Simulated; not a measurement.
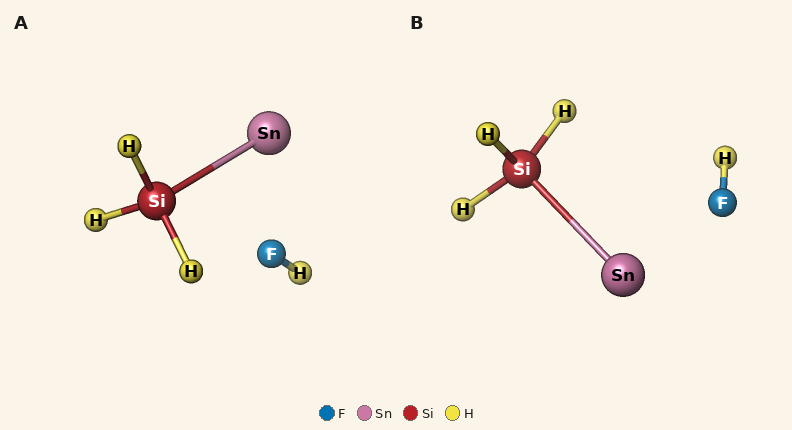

2 stationary structures of one formula. The species has charge +1 and is a spin singlet. Geometries: PBE0-D4/def2-TZVP. Electronic energies: RHF-CCSD(T) (frozen core)/def2-TZVPP, without zero-point energy. No frequency run is at hand to confirm each as a minimum.

**Which is lowest in energy, and by how much?**

A is lowest (Cs); B lies 0.6 kcal/mol above it (Cs).

Give E(B) − E(A) in kcal/mol at these levels too: r2SCAN-D4/def2-TZVPP; PBE0-D4/def2-TZVPP; PBE0-D4/def2-TZVP; PBE-D4/def2-TZVPP; RHF-CCSD(T) (frozen core)/def2-TZVPP; B3LYP-D4/def2-TZVPP; ωB97M-V/def2-TZVPP.

| level | E(B) − E(A) (kcal/mol) |
| --- | --- |
| r2SCAN-D4/def2-TZVPP | +0.5 |
| PBE0-D4/def2-TZVPP | +0.5 |
| PBE0-D4/def2-TZVP | +0.5 |
| PBE-D4/def2-TZVPP | +0.4 |
| RHF-CCSD(T) (frozen core)/def2-TZVPP | +0.6 |
| B3LYP-D4/def2-TZVPP | +0.5 |
| ωB97M-V/def2-TZVPP | +0.6 |

Run times: 14 timed runs behind this (inputs of 7 atoms) took 1.9 to 66 s of wall time each (median 4.3 s), on 2 threads of Arm Neoverse V1. The hosts were shared with other jobs. The program was a development build.
